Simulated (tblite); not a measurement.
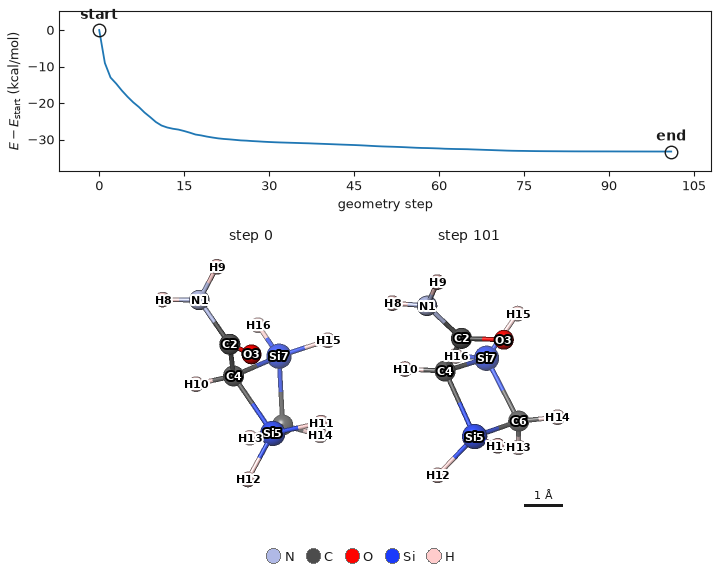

First and last geometry of a relaxation of C$_{3}$H$_{9}$NOSi$_{2}$, with the history of the run. Style: ball-and-stick. Shown from a free direction.

Level of theory: tblite 0.8.0, GFN2-xTB geometry optimisation, gas phase. 

**What do the curves and the structures tell?**

It converged. Over 101 geometry steps the energy falls by 33.3 kcal/mol. The largest moves after the best rigid fit, 1.39 Å, are those of H11 and H13. By element the largest moves are H 1.39 Å, O 1.32 Å, C 0.60 Å, N 0.46 Å, Si 0.46 Å. Among the contacts that change: N1–C2 1.439 → 1.361 Å, C4–Si7 1.863 → 1.937 Å, C4–Si5 1.867 → 1.932 Å, C2–O3 1.279 → 1.220 Å. Bond angles that change, for instance: H13–C6–H14 117.4° → 106.9°, C6–Si5–H11 107.1° → 116.9°, C6–Si7–H15 108.2° → 116.9°. Among other motions, torsion angles change about N1–C2 by about 50°, C4–Si5 by about 50°, C4–Si7 by about 45°. Cost: 0.57 s on 1 thread of AMD EPYC 9R45, on a shared host.
